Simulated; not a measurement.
```xyz
9
charge 0, multiplicity 1
B    -0.8754    1.0653   -1.3149
C    -0.2536    0.3082   -0.3803
C     0.9952   -0.1395    0.3015
C    -0.3122   -0.6918    0.7247
H    -1.4144    1.7217   -2.1252
H     1.6650   -0.7743   -0.2694
H     1.4865    0.5808    0.9474
H    -0.5563   -1.7127    0.4497
H    -0.7349   -0.3577    1.6666
```

Describe the molecule in this file.

It has 9 atoms: 3 carbon, 5 hydrogen and 1 boron (C3H5B). SMILES: `B=C1CC1`. Independent rings (smallest set): 1 of 3 members. Among its groups: B–H bond. This geometry has C2v symmetry. Coordination, clear cases only: 1 B linear.

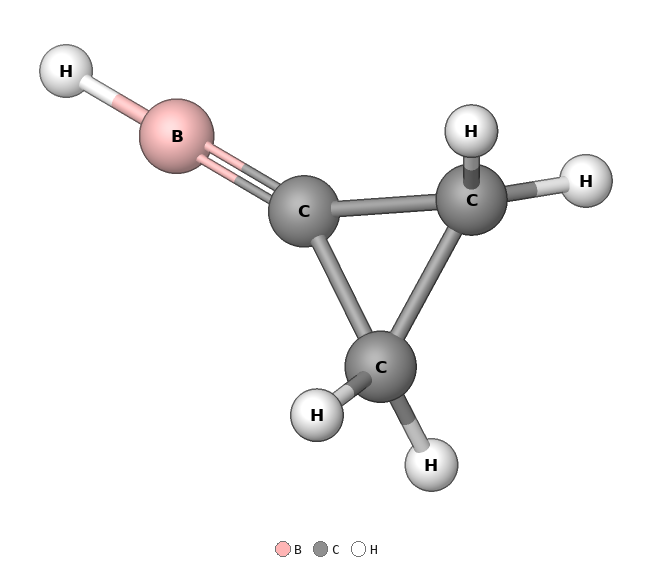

Source: calculation with the program.

Cost: the PBE-D4/def2-TZVPP run behind this (9 atoms in its input) took 2.3 s (wall time) on 2 threads of Arm Neoverse V2. The host was shared, and the program was a development build.
